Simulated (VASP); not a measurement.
Run report: SnTe, single-point calculation

The run: single-point calculation of SnTe (2 atoms in the cell). Method and program: DFT, plane waves, PAW, settings varied from a PBE run (VASP 6.6.1).

The structure was built on a prototype by a generator. The geometry comes from this level: r2SCAN (a point of a series of strains).

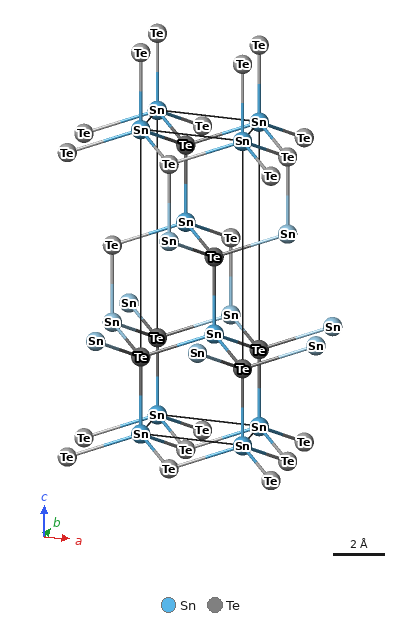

Figure 1. The structure as given in the input (ball-and-stick view of the cell 3 times as large as that of the calculation, set on its symmetry axes, seen at an oblique angle; neighbours outside the cell are drawn fainter). Near neighbours in the crystal (not all of them lie inside the picture): Sn has 4 Te at 3.08 Å; Te has 4 Sn at 3.08 Å.

## INCAR
```
SIGMA = 0.020000
EDIFF = 1.00e-07
GGA = PE
IBRION = -1
ISIF = 2
ISMEAR = -1
NELM = 120
NSW = 0
LASPH = .TRUE.
LCHARG = .FALSE.
LWAVE = .FALSE.
LREAL = .FALSE.
ENCUT = 800
NBANDS = 12
PREC = Normal
```

## KPOINTS
```
KPOINTS created by Atomic Simulation Environment
0
Gamma
6 6 6
0 0 0
```

## POSCAR
```
Sn Te
 1.0000000000000000
    -0.0477864535000000    3.5361975556999998    3.5361975556999998
     3.5361975556999998   -0.0477864535000000    3.5361975556999998
     3.5361975556999998    3.5361975556999998   -0.0477864535000000
 Sn  Te
   1   1
Cartesian
 -0.0111157901453080 -0.0111157901453080 -0.0111157901453080
  1.7672679546203081  1.7672679546203081  1.7672679546203081
```

Machine: 1 CPU thread, shared host.

Run as:
```bash
mpirun -np 1 vasp_std
```

## OSZICAR
```
N       E                     dE             d eps       ncg     rms          rms(c)
DAV:   1     0.137198162938E+03    0.13720E+03   -0.11792E+04   768   0.225E+03
DAV:   2     0.777223274161E+01   -0.12943E+03   -0.12834E+03   784   0.416E+02
DAV:   3    -0.656153356349E+01   -0.14334E+02   -0.14134E+02   952   0.120E+02
DAV:   4    -0.716438208413E+01   -0.60285E+00   -0.59928E+00   836   0.237E+01
DAV:   5    -0.718628428379E+01   -0.21902E-01   -0.21900E-01  1224   0.475E+00    0.487E+00
DAV:   6    -0.705514285554E+01    0.13114E+00   -0.41935E-01   872   0.376E+00    0.323E+00
DAV:   7    -0.705127055081E+01    0.38723E-02   -0.93261E-02   968   0.152E+00    0.102E+00
DAV:   8    -0.705227584091E+01   -0.10053E-02   -0.11010E-02   916   0.924E-01    0.252E-01
DAV:   9    -0.705307026139E+01   -0.79442E-03   -0.20283E-03   940   0.355E-01    0.780E-02
DAV:  10    -0.705318882003E+01   -0.11856E-03   -0.24946E-04   932   0.108E-01    0.406E-02
DAV:  11    -0.705333733541E+01   -0.14852E-03   -0.26042E-04   828   0.866E-02    0.348E-02
DAV:  12    -0.705333826136E+01   -0.92594E-06   -0.77523E-06   988   0.227E-02    0.122E-02
DAV:  13    -0.705333990115E+01   -0.16398E-05   -0.48527E-06   868   0.120E-02    0.381E-03
DAV:  14    -0.705334017143E+01   -0.27028E-06   -0.35016E-07   936   0.640E-03    0.428E-03
DAV:  15    -0.705334031330E+01   -0.14187E-06   -0.25512E-08   620   0.142E-03    0.256E-03
DAV:  16    -0.705334038256E+01   -0.69255E-07   -0.34569E-08   544   0.160E-03
   1 F= -.70533404E+01 E0= -.70532839E+01  d E =-.112918E-03
```

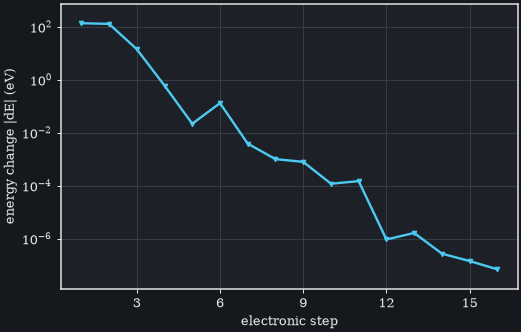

Figure 2. Convergence of the self-consistent field: energy change |dE| against the electronic step. It takes 16 electronic steps. The density is held fixed in the first few steps, and dE rises again when its update begins.

## Parts of OUTCAR
```
k-points           NKPTS =     32   k-points in BZ     NKDIM =     32   number of bands    NBANDS=     12

   NELECT =      20.0000    total number of electrons

   dimension x,y,z NGX =    36 NGY =   36 NGZ =   36
   dimension x,y,z NGXF=    72 NGYF=   72 NGZF=   72

  energy-cutoff  :      800.00
  volume of cell :       90.23
      direct lattice vectors                 reciprocal lattice vectors
    -0.047786453  3.536197556  3.536197556    -0.138560506  0.140458596  0.140458596
     3.536197556 -0.047786453  3.536197556     0.140458596 -0.138560506  0.140458596
     3.536197556  3.536197556 -0.047786453     0.140458596  0.140458596 -0.138560506

 k-points in reciprocal lattice and weights: KPOINTS created by Atomic Simulation Env
   0.00000000  0.00000000  0.00000000       0.005
   0.16666667  0.00000000  0.00000000       0.028
   0.33333333  0.00000000 -0.00000000       0.028
   0.50000000  0.00000000  0.00000000       0.014
   0.16666667  0.16666667  0.00000000       0.028
   0.33333333  0.16666667 -0.00000000       0.056
   0.50000000  0.16666667  0.00000000       0.056
  -0.33333333  0.16666667  0.00000000       0.056
  -0.16666667  0.16666667  0.00000000       0.028
   0.33333333  0.33333333  0.00000000       0.028
   0.50000000  0.33333333  0.00000000       0.056
  -0.33333333  0.33333333  0.00000000       0.028
   0.50000000  0.50000000  0.00000000       0.014
   0.16666667  0.16666667  0.16666667       0.009
   0.33333333  0.16666667  0.16666667       0.028
   0.50000000  0.16666667  0.16666667       0.028
  -0.33333333  0.16666667  0.16666667       0.028
  -0.16666667  0.16666667  0.16666667       0.028
   0.33333333  0.33333333  0.16666667       0.028
   0.50000000  0.33333333  0.16666667       0.056
  -0.33333333  0.33333333  0.16666667       0.056
  -0.16666667  0.33333333  0.16666667       0.056
   0.50000000  0.50000000  0.16666667       0.028
  -0.33333333  0.50000000  0.16666667       0.056
  -0.16666667  0.50000000  0.16666667       0.028
  -0.33333333 -0.33333333  0.16666667       0.028
   0.33333333  0.33333333  0.33333333       0.009
   0.50000000  0.33333333  0.33333333       0.028
  -0.33333333  0.33333333  0.33333333       0.028
   0.50000000  0.50000000  0.33333333       0.028
  -0.33333333  0.50000000  0.33333333       0.028
   0.50000000  0.50000000  0.50000000       0.005

 E-fermi :   3.5290

 k-point     1 :       0.0000    0.0000    0.0000
  band No.  band energies     occupation
      1     -18.2546      2.00000
      2     -18.2540      2.00000
      3     -18.2540      2.00000
      4     -18.2429      2.00000
      5     -18.2429      2.00000
      6      -8.1945      2.00000
      7      -1.5107      2.00000
      8       1.4915      2.00000
      9       1.4915      2.00000
     10       1.5880      2.00000
     11       4.5178      0.00000
     12       4.5179      0.00000

 k-point     2 :       0.1667    0.0000    0.0000
  band No.  band energies     occupation
      1     -18.2546      2.00000
      2     -18.2540      2.00000
      3     -18.2536      2.00000
      4     -18.2429      2.00000
      5     -18.2429      2.00000
      6      -8.0708      2.00000
      7      -2.1237      2.00000
      8       1.3252      2.00000
      9       1.4035      2.00000
     10       1.6664      2.00000
     11       4.7827      0.00000
     12       4.8093      0.00000

 k-point     3 :       0.3333    0.0000   -0.0000
  band No.  band energies     occupation
      1     -18.2553      2.00000
      2     -18.2532      2.00000
      3     -18.2528      2.00000
      4     -18.2428      2.00000
      5     -18.2427      2.00000
      6      -7.7816      2.00000
      7      -3.1135      2.00000
      8       1.0577      2.00000
      9       1.1262      2.00000
     10       1.5974      2.00000
     11       5.2238      0.00000
     12       5.2519      0.00000

 k-point     4 :       0.5000    0.0000    0.0000
  band No.  band energies     occupation
      1     -18.2557      2.00000
      2     -18.2529      2.00000
      3     -18.2525      2.00000
      4     -18.2427      2.00000
      5     -18.2426      2.00000
      6      -7.6065      2.00000
      7      -3.5683      2.00000
      8       0.9452      2.00000
      9       1.0098      2.00000
     10       1.5017      2.00000
     11       5.3479      0.00000
     12       5.3961      0.00000

 k-point     5 :       0.1667    0.1667    0.0000
  band No.  band energies     occupation
      1     -18.2554      2.00000
      2     -18.2535      2.00000
      3     -18.2531      2.00000
      4     -18.2431      2.00000
      5     -18.2426      2.00000
      6      -8.0264      2.00000
      7      -2.2632      2.00000
      8       1.0564      2.00000
      9       1.1286      2.00000
     10       2.2233      2.00000
     11       4.0936      0.00000
     12       5.2699      0.00000

 [... the levels of 26 k-points are left out ...]

 k-point    32 :       0.5000    0.5000    0.5000
  band No.  band energies     occupation
      1     -18.2566      2.00000
      2     -18.2522      2.00000
      3     -18.2522      2.00000
      4     -18.2427      2.00000
      5     -18.2427      2.00000
      6      -7.5790      2.00000
      7      -3.5294      2.00000
      8       0.9120      2.00000
      9       0.9120      2.00000
     10       1.3492      2.00000
     11       5.3261      0.00000
     12       5.3261      0.00000

  Total        0.6157605      0.6157605      0.6157605     -0.0911350     -0.0911350     -0.0911350
  in kB       10.9337259     10.9337259     10.9337259     -1.6182351     -1.6182351     -1.6182351
  external PRESSURE =      10.9337259 kB  Pullay stress =       0.0000000 kB

 POSITION                                       TOTAL-FORCE (eV/Angst)
 -----------------------------------------------------------------------------------
      7.01349      7.01349      7.01349        -0.002538     -0.002538     -0.002538
      1.76727      1.76727      1.76727         0.002538      0.002538      0.002538
 -----------------------------------------------------------------------------------
    total drift:                                0.000409      0.000409      0.000409

  FREE ENERGIE OF THE ION-ELECTRON SYSTEM (eV)
  ---------------------------------------------------
  free  energy   TOTEN  =        -7.0533403826 eV

  energy  without entropy=       -7.0532274650  energy(sigma->0) =       -7.05328392
```

## Key numbers

| quantity | value |
| --- | --- |
| outcome | converged |
| space group (tolerance 0.01 Å) | R3m (160) |
| electrons treated | 20 |
| free energy | −7.0533 eV |
| Fermi energy | 3.529 eV |
| band gap | 0.19 eV |
| pressure | 1.09 GPa |
| largest force (length of the vector) | 0.004 eV/Å |
| wall time | 48 s |
| peak memory | 0.26 GiB |

## Notes

Settings chosen away from the usual ones: ENCUT = 800; NBANDS changed; PREC = Normal.

Hardware: one MPI rank of Intel Xeon Platinum 8488C. The machine was shared with other jobs.
